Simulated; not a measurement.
# Run report: RbZn₃, single-point calculation

The run: single-point calculation of RbZn₃ (Pm-3m, 8 atoms in the cell). Method and program: DFT PBE, scalar-relativistic, plane waves, PAW, no spin polarisation.

The structure was made by swapping elements on the sites of another compound; it need not be a known phase. It belongs to a series of runs on one base structure; here: Cu3Au (L1_2) type (Pm-3m, No. 221); cell x2. Figures and captions count atoms from 1; the log counts them from 0 in places.

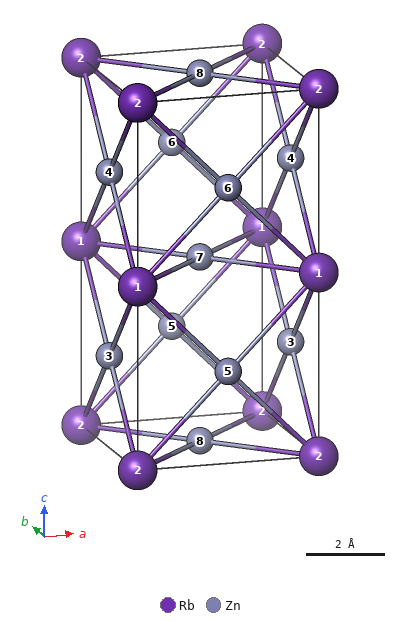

The structure as given in the input (ball-and-stick view of the cell of the calculation, seen slightly off an axis; atoms are numbered from 1 in the order of the input).

Input:
```yaml
crystal:
  lattice:
    - [4.8948708381, 0.0, 0.0]
    - [0.0, 4.8948708381, 0.0]
    - [0.0, 0.0, 9.7897416762]
  atoms:
    - { symbol: Rb, position: [0.0, 1.0, 0.5] }
    - { symbol: Rb, position: [0.0, 0.0, 1.0] }
    - { symbol: Zn, position: [0.0, 0.5, 0.25] }
    - { symbol: Zn, position: [0.0, 0.5, 0.75] }
    - { symbol: Zn, position: [0.5, 0.0, 0.25] }
    - { symbol: Zn, position: [0.5, 0.0, 0.75] }
    - { symbol: Zn, position: [0.5, 0.5, 0.5] }
    - { symbol: Zn, position: [0.5, 0.5, 1.0] }
basis:
  ecutwfc: 420
kpoints:
  mp_grid: { grid: [6, 6, 4] }
hamiltonian:
  xc: pbe
scf:
  occupations: { method: gaussian, width: 0.1 }
output:
  forces: true
  stress: true
  eigenvalues: true
```

Hardware: 1 thread of Arm Neoverse V1, 24 GiB of memory available, shared host.

Launched with:
```bash
dft run input.yaml --threads 1 --pin off --max-ram 2560MiB --backend cpu --events-out ev --progress --plain --runs-dir out
```

Log:
```
Engine: dft, aarch64-unknown-linux-gnu
Pseudopotentials: kind: paw
Pseudopotential: Rb, paw, valence charge 9, recommended cutoff 420 eV (normal), Rb.paw
Pseudopotential: Zn, paw, valence charge 12, recommended cutoff 420 eV (normal), Zn.paw
Functional definition: PBE
  parameter kappa = 0.804
  parameter beta = 0.06672455060314922
  exchange = pbe_x(kappa = kappa, mu = beta*pi^2/3)
  correlation = pbe_c(beta = beta)
Crystal: 8 atoms, lattice volume = 234.560 Å³
Basis set: ecut = 420 eV, 4573 PW (Γ), exchange–correlation on 72×72×144 points (8 copies of the dense FFT grid, shifted against one another)
Bands: 54, of which v1, the nominal top of the filled ones, is band 45 counted from 1 (44 counted from 0)
Symmetry: 32 space group operations
Space group: Pm-3m (ITA 221), of the structure as read, at distance tolerance 6.2e-5 Å
k-points: 30 of 144
Non-local potential: Rb, projectors of the file, l = 0: 3, l = 1: 2, l = 2: 2
Non-local potential: Zn, projectors of the file, l = 0: 2, l = 1: 2, l = 2: 3, l = 3: 1
PAW form: soft (Blöchl's): semilocal exchange-correlation on the pseudo side does not see the compensation charge
PAW one-centre angular grid: Rb, 110 points (default); XC on 64 Gauss nodes
PAW one-centre angular grid: Zn, 590 points (default); XC on 64 Gauss nodes
Initial density: superposition of atomic densities (neutral atoms: chi_scale 0, normalization atom), corrected by the library's trained network
Initial wavefunctions: pseudopotential atomic-orbital guess
Functional: x = pbe(κ = 0.804, μ = 0.2195149727645171), c = pbe(β = 0.06672455060314922)
SCF iter   1: F=—  HF=-26445.900622 eV  |F-HF|=—  |Δ(HF+E_count)|=         —  Δρ=2.03e-3  dr2=1.49e-2  ethr=1.77e-3  ⟨swp⟩=9.8  Hψ=6834  notcnv=0
preconditioner: auto → Kerker (q_TF=auto, 2.326 Å⁻¹)  [metal: Δε(μ)=0.029 eV  Ē_g=8.880 eV  σ=0.100 eV  W_gap=0.16  n_scr=54 (ndim 8)  ℏωp=22.5 eV  f_vac=0.000  D(μ)=4.09/eV (n_scr^D=16)]
SCF iter   2: F=—  HF=-26445.898017 eV  |F-HF|=—  |Δ(HF+E_count)|=   2.61e-3  Δρ=1.19e-3  dr2=7.20e-3  ethr=1.66e-5  ⟨swp⟩=2.3  Hψ=3094  notcnv=0  defer=1
SCF iter   3: F=—  HF=-26445.897158 eV  |F-HF|=—  |Δ(HF+E_count)|=   8.59e-4  Δρ=8.52e-4  dr2=3.72e-3  ethr=8.00e-6  ⟨swp⟩=2.0  Hψ=2440  notcnv=0  defer=2
SCF iter   4: F=—  HF=-26445.896290 eV  |F-HF|=—  |Δ(HF+E_count)|=   8.68e-4  Δρ=3.03e-4  dr2=4.85e-4  ethr=4.14e-6  ⟨swp⟩=2.0  Hψ=1745  notcnv=0  defer=2
SCF iter   5: F=—  HF=-26445.896225 eV  |F-HF|=—  |Δ(HF+E_count)|=   6.43e-5  Δρ=1.37e-4  dr2=7.83e-5  ethr=5.39e-7  ⟨swp⟩=2.0  Hψ=1750  notcnv=0  defer=1
SCF iter   6: F=—  HF=-26445.896317 eV  |F-HF|=—  |Δ(HF+E_count)|=   9.21e-5  Δρ=4.58e-5  dr2=9.77e-6  ethr=8.70e-8  ⟨swp⟩=2.1  Hψ=1829  notcnv=0  defer=1
SCF iter   7: F=—  HF=-26445.896318 eV  |F-HF|=—  |Δ(HF+E_count)|=   9.43e-7  Δρ=2.95e-5  dr2=1.68e-6  ethr=1.09e-8  ⟨swp⟩=2.1  Hψ=2756  notcnv=0  defer=1
SCF iter   8: F=—  HF=-26445.896318 eV  |F-HF|=—  |Δ(HF+E_count)|=   6.17e-7  Δρ=1.90e-5  dr2=6.48e-7  ethr=1.86e-9  ⟨swp⟩=2.0  Hψ=2646  notcnv=0  defer=1
SCF iter   9: F=—  HF=-26445.896318 eV  |F-HF|=—  |Δ(HF+E_count)|=   2.50e-7  Δρ=7.43e-6  dr2=1.22e-7  ethr=7.21e-10  ⟨swp⟩=2.0  Hψ=2516  notcnv=0  defer=1
SCF iter  10: F=-26445.896318 eV  HF=-26445.896318 eV  |F-HF|=4.42e-9  |Δ(HF+E_count)|=   3.90e-8  Δρ=1.47e-6  dr2=6.26e-9  ethr=1.11e-10  ⟨swp⟩=9.1  Hψ=7128  notcnv=0
SCF 1 converged in 10 iterations: F = -26445.896318 eV  dr2 = 6.26e-9
  greatest PAW one-centre occupation: 0.984 electrons in one spin orbital (limit 2), on the Zn atom at site 5 (counted from 0), in its partial waves of l = 2
```

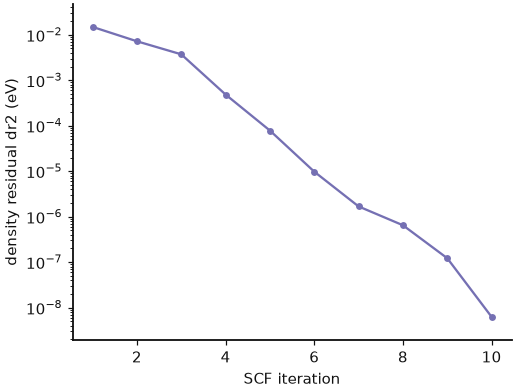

Convergence of the self-consistent field: density residual dr2 against the SCF iteration. The residual falls at every step.

```
SCF converged after 10 iterations
Free energy (F): -26445.896318 eV
Harris-Foulkes:  -26445.896318 eV  (|F-HF|=4.42e-9)
Internal energy: -26445.875594 eV  (E = F + TS)
E sigma→0 (E₀):  -26445.885956 eV
Entropy (-TS):   -0.020724 eV (-2.590 meV/atom)
Fermi energy:    5.479546 eV
--- Per-component energies (eV) ---
  E_band       = -214.557664
  E_kinetic    = 1162.247181
  E_local      = -12587.157140  (includes V_loc(G=0)·N_el)
  E_nonlocal   = 4019.560825
  E_hartree    = 5100.367356
  E_xc         = -1076.518506
  E_vxc        = -573.400594  (∫ρ·V_xc dr)
  E_paw        = -16191.468451  (= ΣΔE_a)
  E_vpaw       = -2436.542971  (= ΣTr[D̂ρ^β])
  E_aug_tail   = -0.002223  (compensation charges beyond the density's cutoff)
  E_ewald      = -6872.904635
  E_smearing   = -0.020724  (= −TS)
  E_closure    = -0.000000  (closes the sum)
  Σ components = -26445.896318   (vs F -26445.896318, Δ=0.00e0)
--- Forces (eV/Å), atoms counted from 1 ---
  atom   1  Rb    -0.00000000    -0.00000000     0.00000000
  atom   2  Rb    -0.00000000     0.00000000     0.00000000
  atom   3  Zn     0.00000000     0.00000000     0.00000000
  atom   4  Zn     0.00000000     0.00000000     0.00000000
  atom   5  Zn     0.00000000     0.00000000     0.00000000
  atom   6  Zn     0.00000000     0.00000000     0.00000000
  atom   7  Zn     0.00000000     0.00000000     0.00000000
  atom   8  Zn     0.00000000    -0.00000000     0.00000000
  max |Σ_I F_I| component: 8.16e-29 eV/Å
--- Stress (GPa, compression-positive) ---
        0.133027       0.000000       0.000000
        0.000000       0.133027       0.000000
        0.000000       0.000000      -0.217528
  P = ⅓ Tr σ = 0.0162 GPa (0.162 kbar)
--- Band table (eV; the first three rows and the last of 30) ---
  k-point 0: bands = ["-22.0168", "-22.0138", "-6.3485", "-6.1928", "-6.1886", "-6.1886", "-6.1843", "-6.1843", "-1.6330", "-1.6308", "-1.6308", "-1.6227", "-1.6176", "-1.6157", "-1.6038", "-1.5821", "-1.5312", "-1.5273", "-1.5200", "-1.5200", "-1.5178", "-1.4970", "-1.4970", "-1.4904", "-1.4705", "-1.4705", "-1.4541", "-1.4509", "-1.4509", "-1.4477", "-1.3926", "-1.3885", "-1.3871", "-1.3839", "-1.3266", "-1.3265", "-1.3212", "-1.3212", "-0.6625", "0.8342", "1.3345", "4.2770", "4.2796", "4.9887", "6.2109", "6.2109", "6.2129", "6.4026", "6.4026", "6.9174", "8.6176", "8.6176", "9.0663", "9.3087"]
  k-point 1: bands = ["-22.0164", "-22.0143", "-6.3266", "-6.2166", "-6.1880", "-6.1880", "-6.1850", "-6.1850", "-1.6294", "-1.6205", "-1.6205", "-1.6167", "-1.6092", "-1.6083", "-1.6061", "-1.5880", "-1.5502", "-1.5496", "-1.5496", "-1.5470", "-1.5128", "-1.4939", "-1.4939", "-1.4937", "-1.4779", "-1.4779", "-1.4382", "-1.4314", "-1.4151", "-1.4151", "-1.3977", "-1.3892", "-1.3889", "-1.3874", "-1.3336", "-1.3336", "-1.3266", "-1.3266", "-0.5446", "0.3276", "1.9775", "3.8034", "4.3476", "4.8270", "6.2411", "6.2411", "6.3777", "6.3777", "6.5941", "7.2730", "8.1895", "8.7237", "8.7237", "9.2574"]
  k-point 2: bands = ["-22.0153", "-22.0153", "-6.2725", "-6.2725", "-6.1865", "-6.1865", "-6.1865", "-6.1865", "-1.6201", "-1.6201", "-1.6023", "-1.6023", "-1.5914", "-1.5914", "-1.5914", "-1.5914", "-1.5829", "-1.5829", "-1.5802", "-1.5802", "-1.5024", "-1.5024", "-1.4863", "-1.4863", "-1.4863", "-1.4863", "-1.4142", "-1.4142", "-1.4061", "-1.4061", "-1.3883", "-1.3883", "-1.3677", "-1.3677", "-1.3677", "-1.3677", "-1.3266", "-1.3266", "-0.2026", "-0.2026", "2.9002", "2.9002", "4.5491", "4.5491", "6.3120", "6.3120", "6.3120", "6.3120", "7.3228", "7.3228", "8.1262", "8.1262", "9.0716", "9.0716"]
  k-point 29: bands = ["-22.0098", "-22.0098", "-6.2899", "-6.2899", "-6.2899", "-6.2899", "-6.2308", "-6.2308", "-1.5872", "-1.5872", "-1.5729", "-1.5729", "-1.5729", "-1.5729", "-1.5647", "-1.5647", "-1.5409", "-1.5409", "-1.5409", "-1.5409", "-1.5279", "-1.5279", "-1.4826", "-1.4826", "-1.4768", "-1.4768", "-1.4399", "-1.4399", "-1.4321", "-1.4321", "-1.4321", "-1.4321", "-1.3849", "-1.3849", "-1.3849", "-1.3849", "-1.3823", "-1.3823", "1.9801", "1.9801", "2.5476", "2.5476", "2.5476", "2.5476", "5.0136", "5.0136", "5.7177", "5.7177", "6.3898", "6.3898", "6.3898", "6.3898", "11.0810", "11.0810"]
```

Summary:

| quantity | value |
| --- | --- |
| outcome | converged |
| space group (tolerance 0.01 Å) | Pm-3m (221) |
| electrons treated | 90 |
| free energy | −26445.8963 eV |
| Fermi energy | 5.480 eV |
| gap on the k-point mesh | none (metallic) |
| pressure | 0.02 GPa |
| largest force (length of the vector) | under 0.001 eV/Å |
| wall time | 28 s |
| peak memory | 0.6 GiB |
